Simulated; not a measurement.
# Density of states of ionic liquid ethylpyridinium Br- with water at 450 K

Ionic liquid ethylpyridinium Br- with water at 450 K. The cell, 195 atoms, is a snapshot of molecular dynamics with a classical force field. Computed with PBE (a plane-wave cutoff of 420 eV and the Γ point alone). The curves show what each element contributes.

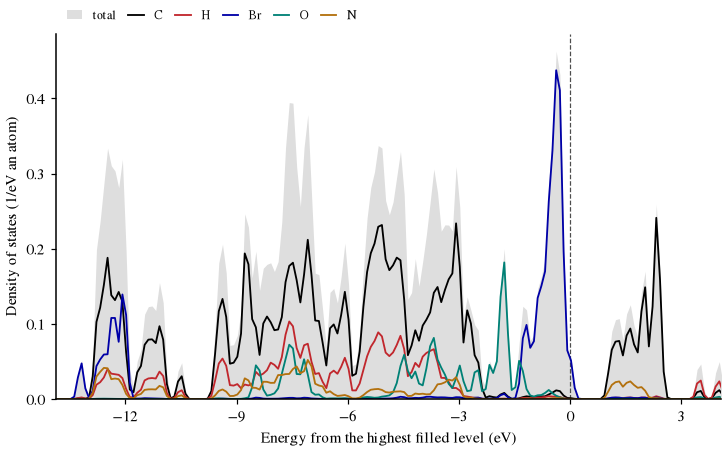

The gap between the highest filled and the lowest empty level is 1.1 eV. Only the Γ point was run; other k-points may narrow this a little. The uppermost 1.5 eV of filled states are almost all Br p. In the first eV above the gap, C p has the largest share (about 75 %). Above the gap the curves fall short of the total, since atomic orbitals describe the empty states only in part. PBE as a rule gives too small a gap. This cell is one sample of the disorder; single levels at the edges of the gap, and with them its width, differ from sample to sample.

Run time: 26 s on 8 threads of Arm Neoverse V2, shared host (SCF and DOS, PBE+D4, H106C63Br9N9O8, 195 atoms, k-mesh 1×1×1, cutoff 420 eV).
